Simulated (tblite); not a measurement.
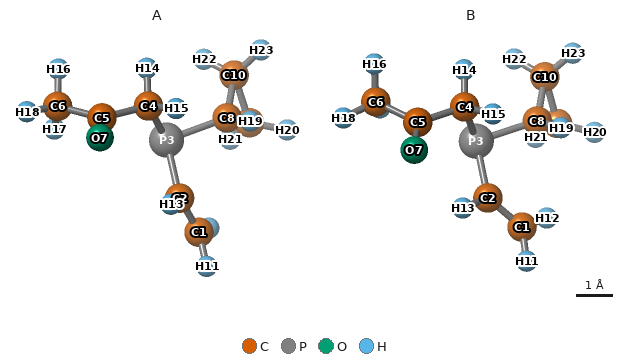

Two geometries of C₈H₁₃OP, drawn at one scale. One is the start of a relaxation, the other its converged end. A ball-and-stick model, seen at a tilt.

Level of theory: tblite, GFN2-xTB geometry optimisation, gas phase. 

Question: Which geometry has the lower energy?

Answer: Structure B is the relaxed one. After 149 geometry steps the energy has fallen by 21.9 kJ/mol. The atom that moves furthest after the best rigid fit is an H atom (0.93 Å). Largest moves by element: H 0.93 Å, O 0.43 Å, C 0.42 Å, P 0.13 Å. Near-neighbour distances that change, for instance: C–P 1.840 → 1.884 Å, C–P 1.862 → 1.818 Å, C–O 1.232 → 1.207 Å, C–H 1.107 → 1.091 Å. Among the angles between lasting bonds that change: P–C–C 118.4° → 108.1°, P–C–H 120.2° → 114.6°, H–C–H 105.7° → 110.7°. Groups turn about C–P by about 35°. The run took 1.4 s on 1 thread of Arm Neoverse V1 (shared host).
